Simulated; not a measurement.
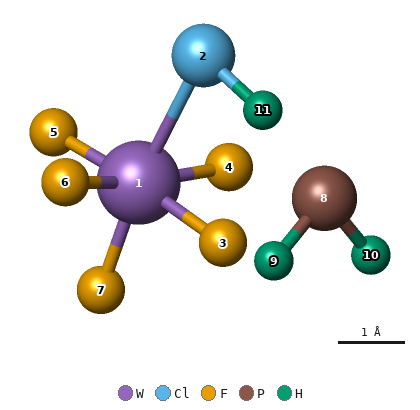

**Figure 1.** The structure as given in the input (ball-and-stick view, seen at a tilt; atoms are numbered from 1 in the order of the input). Sticks mark near contacts.

# Molecular dynamics of WPH$_{3}$ClF$_{5}$ (part 1 of 3)

WPH$_{3}$ClF$_{5}$, computed with RHF/def2-SVP.

It belongs to a series of runs on one base structure; here: dynamics from the highest image of the converged band. Figures and captions count atoms from 1; the log counts them from 0 in places.

**The input**
```yaml
crystal:
  periodic: [false, false, false]
  atoms:
    - { symbol: W, position_ang: [-0.424511, 0.135912, -0.107561] }
    - { symbol: Cl, position_ang: [-0.27022, 0.718828, 2.251523] }
    - { symbol: F, position_ang: [1.431721, 0.720637, -0.060832] }
    - { symbol: F, position_ang: [-0.873059, 1.911329, -0.298118] }
    - { symbol: F, position_ang: [-2.196414, -0.473307, -0.275262] }
    - { symbol: F, position_ang: [0.197504, -1.498228, 0.471963] }
    - { symbol: F, position_ang: [-0.279367, -0.220299, -1.93422] }
    - { symbol: P, position_ang: [2.836033, 1.495932, 1.580902] }
    - { symbol: H, position_ang: [3.538727, 0.428104, 1.006772] }
    - { symbol: H, position_ang: [2.970888, 2.422609, 0.538582] }
    - { symbol: H, position_ang: [1.130798, 1.118082, 2.120753] }
basis:
  gaussian: { orbitals: def2-SVP }
hamiltonian:
  xc: hf
md:
  timestep: 0.5
  n_steps: 200
  ensemble: nve
  temperature: 300.0
  initial_velocities: maxwell_boltzmann
  seed: 2146
```

Run as:
```bash
dft run input.yaml --threads 4 --pin off --max-ram 5120MiB --backend cpu --events-out ev --progress --plain --runs-dir out
```

**What the program printed**
```
Engine: dft, aarch64-unknown-linux-gnu
Functional definition: HF
  exchange = exact_x
  correlation = 0
1564 factors; integrals over basis functions are off by at most 3.5e-4 eV
mean field evaluation 1: about -37125.8849 eV, gradient 8.1e1 eV
mean field evaluation 2: about -37126.1339 eV, gradient 8.2e1 eV
mean field evaluation 4: about -37136.9696 eV, gradient 3.5e1 eV
mean field evaluation 8: about -37141.6158 eV, gradient 7.0e0 eV
mean field evaluation 16: about -37141.9082 eV, gradient 1.4e-5 eV
mean field evaluation 32: about -37131.6398 eV, gradient 6.3e1 eV
mean field evaluation 64: about -37141.3846 eV, gradient 1.5e0 eV
mean field -37141.90816043 eV, -1364.9399492061 hartree, gradient 4.9e-5 eV, S^2 0.000000; 0 other end points of the search recorded, 0 dependent functions left out
the calculation of the forces begins
reference -37141.90816043 eV, -1364.9399492061 hartree; 47, 47 occupied and 106, 106 virtual orbitals, 1564 factors
md step     0: t =     0.00 fs  T =   300.0 K  F+E_penalty+E_count = -37141.90816043 eV  E_kin = 0.349002 eV  conserved = -37141.55915843 eV  (128 SCF iters)
these checks for a lower state are left out or cut short: starts, cluster_reference, orbital_swaps, neighbouring_geometries, increment
1564 factors; integrals over basis functions are off by at most 3.6e-4 eV
mean field -37141.90631170 eV, -1364.9398812668 hartree, gradient 2.0e-5 eV, S^2 0.000000; 0 other end points of the search recorded, 0 dependent functions left out
the calculation of the forces begins
reference -37141.90631170 eV, -1364.9398812668 hartree; 47, 47 occupied and 106, 106 virtual orbitals, 1564 factors
md step     1: t =     0.50 fs  T =   298.4 K  F+E_penalty+E_count = -37141.90631170 eV  E_kin = 0.347172 eV  conserved = -37141.55913995 eV  (80 SCF iters)
[... from here on the SCF iterations and repeated set-up lines of each step are left out, up to the last step ...]
md step     2: t =     1.00 fs  T =   295.2 K  F+E_penalty+E_count = -37141.90251769 eV  E_kin = 0.343428 eV  conserved = -37141.55908982 eV  (82 SCF iters)
md step     3: t =     1.50 fs  T =   291.0 K  F+E_penalty+E_count = -37141.89755375 eV  E_kin = 0.338540 eV  conserved = -37141.55901334 eV  (67 SCF iters)
md step     4: t =     2.00 fs  T =   286.8 K  F+E_penalty+E_count = -37141.89260582 eV  E_kin = 0.333685 eV  conserved = -37141.55892094 eV  (64 SCF iters)
md step     5: t =     2.50 fs  T =   283.9 K  F+E_penalty+E_count = -37141.88910847 eV  E_kin = 0.330285 eV  conserved = -37141.55882346 eV  (64 SCF iters)
md step     6: t =     3.00 fs  T =   283.5 K  F+E_penalty+E_count = -37141.88857456 eV  E_kin = 0.329847 eV  conserved = -37141.55872752 eV  (63 SCF iters)
md step     7: t =     3.50 fs  T =   287.0 K  F+E_penalty+E_count = -37141.89249895 eV  E_kin = 0.333869 eV  conserved = -37141.55862960 eV  (80 SCF iters)
md step     8: t =     4.00 fs  T =   295.6 K  F+E_penalty+E_count = -37141.90241837 eV  E_kin = 0.343904 eV  conserved = -37141.55851411 eV  (65 SCF iters)
md step     9: t =     4.50 fs  T =   311.0 K  F+E_penalty+E_count = -37141.92016282 eV  E_kin = 0.361807 eV  conserved = -37141.55835562 eV  (64 SCF iters)
md step    10: t =     5.00 fs  T =   335.4 K  F+E_penalty+E_count = -37141.94826641 eV  E_kin = 0.390139 eV  conserved = -37141.55812704 eV  (62 SCF iters)
md step    11: t =     5.50 fs  T =   371.9 K  F+E_penalty+E_count = -37141.99041683 eV  E_kin = 0.432599 eV  conserved = -37141.55781742 eV  (62 SCF iters)
md step    12: t =     6.00 fs  T =   424.8 K  F+E_penalty+E_count = -37142.05169482 eV  E_kin = 0.494236 eV  conserved = -37141.55745856 eV  (61 SCF iters)
md step    13: t =     6.50 fs  T =   499.4 K  F+E_penalty+E_count = -37142.13819196 eV  E_kin = 0.581024 eV  conserved = -37141.55716746 eV  (60 SCF iters)
md step    14: t =     7.00 fs  T =   600.2 K  F+E_penalty+E_count = -37142.25540179 eV  E_kin = 0.698213 eV  conserved = -37141.55718837 eV  (55 SCF iters)
md step    15: t =     7.50 fs  T =   728.0 K  F+E_penalty+E_count = -37142.40479965 eV  E_kin = 0.846913 eV  conserved = -37141.55788708 eV  (54 SCF iters)
md step    16: t =     8.00 fs  T =   876.0 K  F+E_penalty+E_count = -37142.57869924 eV  E_kin = 1.019061 eV  conserved = -37141.55963835 eV  (54 SCF iters)
md step    17: t =     8.50 fs  T =  1025.0 K  F+E_penalty+E_count = -37142.75503451 eV  E_kin = 1.192444 eV  conserved = -37141.56259003 eV  (53 SCF iters)
md step    18: t =     9.00 fs  T =  1142.7 K  F+E_penalty+E_count = -37142.89565898 eV  E_kin = 1.329314 eV  conserved = -37141.56634509 eV  (51 SCF iters)
md step    19: t =     9.50 fs  T =  1189.4 K  F+E_penalty+E_count = -37142.95327971 eV  E_kin = 1.383710 eV  conserved = -37141.56956979 eV  (51 SCF iters)
md step    20: t =    10.00 fs  T =  1137.1 K  F+E_penalty+E_count = -37142.89270300 eV  E_kin = 1.322883 eV  conserved = -37141.56981974 eV  (51 SCF iters)
md step    21: t =    10.50 fs  T =   998.9 K  F+E_penalty+E_count = -37142.72682629 eV  E_kin = 1.162056 eV  conserved = -37141.56477063 eV  (50 SCF iters)
md step    22: t =    11.00 fs  T =   851.1 K  F+E_penalty+E_count = -37142.54592776 eV  E_kin = 0.990154 eV  conserved = -37141.55577345 eV  (48 SCF iters)
md step    23: t =    11.50 fs  T =   808.6 K  F+E_penalty+E_count = -37142.49049960 eV  E_kin = 0.940710 eV  conserved = -37141.54979005 eV  (48 SCF iters)
md step    24: t =    12.00 fs  T =   942.7 K  F+E_penalty+E_count = -37142.64951016 eV  E_kin = 1.096637 eV  conserved = -37141.55287286 eV  (47 SCF iters)
md step    25: t =    12.50 fs  T =  1216.6 K  F+E_penalty+E_count = -37142.97729125 eV  E_kin = 1.415293 eV  conserved = -37141.56199846 eV  (46 SCF iters)
md step    26: t =    13.00 fs  T =  1517.5 K  F+E_penalty+E_count = -37143.33468492 eV  E_kin = 1.765343 eV  conserved = -37141.56934229 eV  (47 SCF iters)
md step    27: t =    13.50 fs  T =  1743.8 K  F+E_penalty+E_count = -37143.59990069 eV  E_kin = 2.028594 eV  conserved = -37141.57130670 eV  (46 SCF iters)
md step    28: t =    14.00 fs  T =  1854.9 K  F+E_penalty+E_count = -37143.72717260 eV  E_kin = 2.157859 eV  conserved = -37141.56931379 eV  (46 SCF iters)
md step    29: t =    14.50 fs  T =  1862.8 K  F+E_penalty+E_count = -37143.73306044 eV  E_kin = 2.167100 eV  conserved = -37141.56596064 eV  (46 SCF iters)
md step    30: t =    15.00 fs  T =  1802.8 K  F+E_penalty+E_count = -37143.66012279 eV  E_kin = 2.097263 eV  conserved = -37141.56285997 eV  (47 SCF iters)
md step    31: t =    15.50 fs  T =  1711.4 K  F+E_penalty+E_count = -37143.55156253 eV  E_kin = 1.990996 eV  conserved = -37141.56056701 eV  (47 SCF iters)
md step    32: t =    16.00 fs  T =  1617.7 K  F+E_penalty+E_count = -37143.44099313 eV  E_kin = 1.881913 eV  conserved = -37141.55907988 eV  (47 SCF iters)
md step    33: t =    16.50 fs  T =  1541.1 K  F+E_penalty+E_count = -37143.35107574 eV  E_kin = 1.792865 eV  conserved = -37141.55821103 eV  (47 SCF iters)
md step    34: t =    17.00 fs  T =  1493.8 K  F+E_penalty+E_count = -37143.29553961 eV  E_kin = 1.737773 eV  conserved = -37141.55776641 eV  (44 SCF iters)
md step    35: t =    17.50 fs  T =  1482.0 K  F+E_penalty+E_count = -37143.28169215 eV  E_kin = 1.724079 eV  conserved = -37141.55761361 eV  (46 SCF iters)
md step    36: t =    18.00 fs  T =  1508.2 K  F+E_penalty+E_count = -37143.31222675 eV  E_kin = 1.754530 eV  conserved = -37141.55769721 eV  (46 SCF iters)
md step    37: t =    18.50 fs  T =  1571.3 K  F+E_penalty+E_count = -37143.38600796 eV  E_kin = 1.827980 eV  conserved = -37141.55802817 eV  (44 SCF iters)
md step    38: t =    19.00 fs  T =  1667.0 K  F+E_penalty+E_count = -37143.49793750 eV  E_kin = 1.939276 eV  conserved = -37141.55866192 eV  (44 SCF iters)
md step    39: t =    19.50 fs  T =  1786.7 K  F+E_penalty+E_count = -37143.63819477 eV  E_kin = 2.078519 eV  conserved = -37141.55967557 eV  (44 SCF iters)
md step    40: t =    20.00 fs  T =  1917.0 K  F+E_penalty+E_count = -37143.79122196 eV  E_kin = 2.230081 eV  conserved = -37141.56114065 eV  (43 SCF iters)
md step    41: t =    20.50 fs  T =  2038.9 K  F+E_penalty+E_count = -37143.93494785 eV  E_kin = 2.371877 eV  conserved = -37141.56307083 eV  (41 SCF iters)
md step    42: t =    21.00 fs  T =  2128.2 K  F+E_penalty+E_count = -37144.04116226 eV  E_kin = 2.475863 eV  conserved = -37141.56529904 eV  (40 SCF iters)
md step    43: t =    21.50 fs  T =  2159.1 K  F+E_penalty+E_count = -37144.07897184 eV  E_kin = 2.511726 eV  conserved = -37141.56724602 eV  (40 SCF iters)
md step    44: t =    22.00 fs  T =  2111.9 K  F+E_penalty+E_count = -37144.02456894 eV  E_kin = 2.456869 eV  conserved = -37141.56769984 eV  (40 SCF iters)
md step    45: t =    22.50 fs  T =  1989.4 K  F+E_penalty+E_count = -37143.87950277 eV  E_kin = 2.314340 eV  conserved = -37141.56516288 eV  (40 SCF iters)
md step    46: t =    23.00 fs  T =  1832.0 K  F+E_penalty+E_count = -37143.69066607 eV  E_kin = 2.131219 eV  conserved = -37141.55944696 eV  (40 SCF iters)
md step    47: t =    23.50 fs  T =  1715.1 K  F+E_penalty+E_count = -37143.54872829 eV  E_kin = 1.995191 eV  conserved = -37141.55353687 eV  (64 SCF iters)
md step    48: t =    24.00 fs  T =  1710.7 K  F+E_penalty+E_count = -37143.54227228 eV  E_kin = 1.990131 eV  conserved = -37141.55214164 eV  (41 SCF iters)
md step    49: t =    24.50 fs  T =  1835.4 K  F+E_penalty+E_count = -37143.69171472 eV  E_kin = 2.135170 eV  conserved = -37141.55654501 eV  (40 SCF iters)
md step    50: t =    25.00 fs  T =  2036.3 K  F+E_penalty+E_count = -37143.93186862 eV  E_kin = 2.368935 eV  conserved = -37141.56293331 eV  (40 SCF iters)
md step    51: t =    25.50 fs  T =  2232.8 K  F+E_penalty+E_count = -37144.16450506 eV  E_kin = 2.597510 eV  conserved = -37141.56699506 eV  (40 SCF iters)
md step    52: t =    26.00 fs  T =  2366.7 K  F+E_penalty+E_count = -37144.32088606 eV  E_kin = 2.753282 eV  conserved = -37141.56760410 eV  (40 SCF iters)
md step    53: t =    26.50 fs  T =  2420.7 K  F+E_penalty+E_count = -37144.38215745 eV  E_kin = 2.816150 eV  conserved = -37141.56600706 eV  (40 SCF iters)
md step    54: t =    27.00 fs  T =  2407.5 K  F+E_penalty+E_count = -37144.36445197 eV  E_kin = 2.800712 eV  conserved = -37141.56374037 eV  (40 SCF iters)
md step    55: t =    27.50 fs  T =  2351.2 K  F+E_penalty+E_count = -37144.29698733 eV  E_kin = 2.735283 eV  conserved = -37141.56170465 eV  (40 SCF iters)
md step    56: t =    28.00 fs  T =  2276.0 K  F+E_penalty+E_count = -37144.20793318 eV  E_kin = 2.647725 eV  conserved = -37141.56020865 eV  (40 SCF iters)
md step    57: t =    28.50 fs  T =  2200.2 K  F+E_penalty+E_count = -37144.11882686 eV  E_kin = 2.559569 eV  conserved = -37141.55925816 eV  (40 SCF iters)
md step    58: t =    29.00 fs  T =  2136.2 K  F+E_penalty+E_count = -37144.04390489 eV  E_kin = 2.485178 eV  conserved = -37141.55872733 eV  (40 SCF iters)
md step    59: t =    29.50 fs  T =  2091.4 K  F+E_penalty+E_count = -37143.99146661 eV  E_kin = 2.433013 eV  conserved = -37141.55845343 eV  (40 SCF iters)
md step    60: t =    30.00 fs  T =  2069.4 K  F+E_penalty+E_count = -37143.96575332 eV  E_kin = 2.407408 eV  conserved = -37141.55834551 eV  (40 SCF iters)
md step    61: t =    30.50 fs  T =  2071.7 K  F+E_penalty+E_count = -37143.96844847 eV  E_kin = 2.410120 eV  conserved = -37141.55832859 eV  (40 SCF iters)
md step    62: t =    31.00 fs  T =  2098.6 K  F+E_penalty+E_count = -37143.99978173 eV  E_kin = 2.441417 eV  conserved = -37141.55836476 eV  (41 SCF iters)
md step    63: t =    31.50 fs  T =  2149.5 K  F+E_penalty+E_count = -37144.05911203 eV  E_kin = 2.500633 eV  conserved = -37141.55847912 eV  (41 SCF iters)
md step    64: t =    32.00 fs  T =  2223.1 K  F+E_penalty+E_count = -37144.14484847 eV  E_kin = 2.586227 eV  conserved = -37141.55862121 eV  (41 SCF iters)
md step    65: t =    32.50 fs  T =  2316.9 K  F+E_penalty+E_count = -37144.25434294 eV  E_kin = 2.695396 eV  conserved = -37141.55894664 eV  (40 SCF iters)
md step    66: t =    33.00 fs  T =  2426.9 K  F+E_penalty+E_count = -37144.38272695 eV  E_kin = 2.823269 eV  conserved = -37141.55945770 eV  (41 SCF iters)
md step    67: t =    33.50 fs  T =  2545.9 K  F+E_penalty+E_count = -37144.52201713 eV  E_kin = 2.961722 eV  conserved = -37141.56029532 eV  (41 SCF iters)
md step    68: t =    34.00 fs  T =  2662.9 K  F+E_penalty+E_count = -37144.65948604 eV  E_kin = 3.097906 eV  conserved = -37141.56157970 eV  (41 SCF iters)
md step    69: t =    34.50 fs  T =  2761.8 K  F+E_penalty+E_count = -37144.77624465 eV  E_kin = 3.212864 eV  conserved = -37141.56338038 eV  (40 SCF iters)
md step    70: t =    35.00 fs  T =  2820.5 K  F+E_penalty+E_count = -37144.84682543 eV  E_kin = 3.281255 eV  conserved = -37141.56557020 eV  (43 SCF iters)
md step    71: t =    35.50 fs  T =  2814.7 K  F+E_penalty+E_count = -37144.84203689 eV  E_kin = 3.274467 eV  conserved = -37141.56756984 eV  (43 SCF iters)
md step    72: t =    36.00 fs  T =  2725.4 K  F+E_penalty+E_count = -37144.73867157 eV  E_kin = 3.170554 eV  conserved = -37141.56811754 eV  (42 SCF iters)
md step    73: t =    36.50 fs  T =  2555.3 K  F+E_penalty+E_count = -37144.53837261 eV  E_kin = 2.972724 eV  conserved = -37141.56564847 eV  (43 SCF iters)
md step    74: t =    37.00 fs  T =  2345.4 K  F+E_penalty+E_count = -37144.28847801 eV  E_kin = 2.728556 eV  conserved = -37141.55992246 eV  (43 SCF iters)
md step    75: t =    37.50 fs  T =  2172.2 K  F+E_penalty+E_count = -37144.08098612 eV  E_kin = 2.527038 eV  conserved = -37141.55394768 eV  (43 SCF iters)
md step    76: t =    38.00 fs  T =  2109.4 K  F+E_penalty+E_count = -37144.00642802 eV  E_kin = 2.454000 eV  conserved = -37141.55242772 eV  (43 SCF iters)
md step    77: t =    38.50 fs  T =  2175.4 K  F+E_penalty+E_count = -37144.08734031 eV  E_kin = 2.530679 eV  conserved = -37141.55666123 eV  (43 SCF iters)
md step    78: t =    39.00 fs  T =  2318.7 K  F+E_penalty+E_count = -37144.26035785 eV  E_kin = 2.697474 eV  conserved = -37141.56288339 eV  (43 SCF iters)
md step    79: t =    39.50 fs  T =  2459.7 K  F+E_penalty+E_count = -37144.42833811 eV  E_kin = 2.861496 eV  conserved = -37141.56684244 eV  (70 SCF iters)
md step    80: t =    40.00 fs  T =  2540.2 K  F+E_penalty+E_count = -37144.52256927 eV  E_kin = 2.955139 eV  conserved = -37141.56743006 eV  (43 SCF iters)
md step    81: t =    40.50 fs  T =  2542.1 K  F+E_penalty+E_count = -37144.52320173 eV  E_kin = 2.957310 eV  conserved = -37141.56589189 eV  (44 SCF iters)
md step    82: t =    41.00 fs  T =  2476.4 K  F+E_penalty+E_count = -37144.44462284 eV  E_kin = 2.880900 eV  conserved = -37141.56372324 eV  (45 SCF iters)
md step    83: t =    41.50 fs  T =  2365.8 K  F+E_penalty+E_count = -37144.31406587 eV  E_kin = 2.752284 eV  conserved = -37141.56178190 eV  (45 SCF iters)
md step    84: t =    42.00 fs  T =  2233.0 K  F+E_penalty+E_count = -37144.15803835 eV  E_kin = 2.597702 eV  conserved = -37141.56033596 eV  (45 SCF iters)
md step    85: t =    42.50 fs  T =  2095.6 K  F+E_penalty+E_count = -37143.99725837 eV  E_kin = 2.437893 eV  conserved = -37141.55936492 eV  (44 SCF iters)
md step    86: t =    43.00 fs  T =  1966.4 K  F+E_penalty+E_count = -37143.84627941 eV  E_kin = 2.287553 eV  conserved = -37141.55872627 eV  (45 SCF iters)
md step    87: t =    43.50 fs  T =  1853.8 K  F+E_penalty+E_count = -37143.71492448 eV  E_kin = 2.156595 eV  conserved = -37141.55832966 eV  (45 SCF iters)
md step    88: t =    44.00 fs  T =  1763.6 K  F+E_penalty+E_count = -37143.60968791 eV  E_kin = 2.051629 eV  conserved = -37141.55805872 eV  (46 SCF iters)
md step    89: t =    44.50 fs  T =  1699.5 K  F+E_penalty+E_count = -37143.53496574 eV  E_kin = 1.977082 eV  conserved = -37141.55788369 eV  (46 SCF iters)
md step    90: t =    45.00 fs  T =  1664.0 K  F+E_penalty+E_count = -37143.49361166 eV  E_kin = 1.935846 eV  conserved = -37141.55776576 eV  (47 SCF iters)
md step    91: t =    45.50 fs  T =  1658.6 K  F+E_penalty+E_count = -37143.48727384 eV  E_kin = 1.929524 eV  conserved = -37141.55774936 eV  (47 SCF iters)
md step    92: t =    46.00 fs  T =  1683.4 K  F+E_penalty+E_count = -37143.51619441 eV  E_kin = 1.958356 eV  conserved = -37141.55783806 eV  (47 SCF iters)
md step    93: t =    46.50 fs  T =  1737.1 K  F+E_penalty+E_count = -37143.57894309 eV  E_kin = 2.020870 eV  conserved = -37141.55807307 eV  (46 SCF iters)
md step    94: t =    47.00 fs  T =  1816.6 K  F+E_penalty+E_count = -37143.67179531 eV  E_kin = 2.113278 eV  conserved = -37141.55851698 eV  (47 SCF iters)
md step    95: t =    47.50 fs  T =  1915.7 K  F+E_penalty+E_count = -37143.78786336 eV  E_kin = 2.228611 eV  conserved = -37141.55925204 eV  (47 SCF iters)
md step    96: t =    48.00 fs  T =  2024.9 K  F+E_penalty+E_count = -37143.91600072 eV  E_kin = 2.355630 eV  conserved = -37141.56037066 eV  (46 SCF iters)
md step    97: t =    48.50 fs  T =  2129.9 K  F+E_penalty+E_count = -37144.03969005 eV  E_kin = 2.477753 eV  conserved = -37141.56193734 eV  (46 SCF iters)
md step    98: t =    49.00 fs  T =  2211.5 K  F+E_penalty+E_count = -37144.13657650 eV  E_kin = 2.572691 eV  conserved = -37141.56388589 eV  (46 SCF iters)
md step    99: t =    49.50 fs  T =  2247.3 K  F+E_penalty+E_count = -37144.18022915 eV  E_kin = 2.614402 eV  conserved = -37141.56582761 eV  (45 SCF iters)
md step   100: t =    50.00 fs  T =  2217.8 K  F+E_penalty+E_count = -37144.14688929 eV  E_kin = 2.580063 eV  conserved = -37141.56682640 eV  (46 SCF iters)
md step   101: t =    50.50 fs  T =  2118.3 K  F+E_penalty+E_count = -37144.02982874 eV  E_kin = 2.464317 eV  conserved = -37141.56551156 eV  (47 SCF iters)
md step   102: t =    51.00 fs  T =  1974.7 K  F+E_penalty+E_count = -37143.85833961 eV  E_kin = 2.297209 eV  conserved = -37141.56113020 eV  (46 SCF iters)
md step   103: t =    51.50 fs  T =  1848.0 K  F+E_penalty+E_count = -37143.70519682 eV  E_kin = 2.149833 eV  conserved = -37141.55536409 eV  (46 SCF iters)
md step   104: t =    52.00 fs  T =  1810.9 K  F+E_penalty+E_count = -37143.65901843 eV  E_kin = 2.106742 eV  conserved = -37141.55227615 eV  (46 SCF iters)
md step   105: t =    52.50 fs  T =  1900.7 K  F+E_penalty+E_count = -37143.76571182 eV  E_kin = 2.211126 eV  conserved = -37141.55458629 eV  (43 SCF iters)
md step   106: t =    53.00 fs  T =  2089.6 K  F+E_penalty+E_count = -37143.99123565 eV  E_kin = 2.430932 eV  conserved = -37141.56030352 eV  (43 SCF iters)
```

Cost: the run behind this (11 atoms in its input) took 7.9 min (wall time) on 4 threads of Arm Neoverse V1, with a peak memory of 0.5 GiB. The host was shared, so the time is rough. The program was a development build.
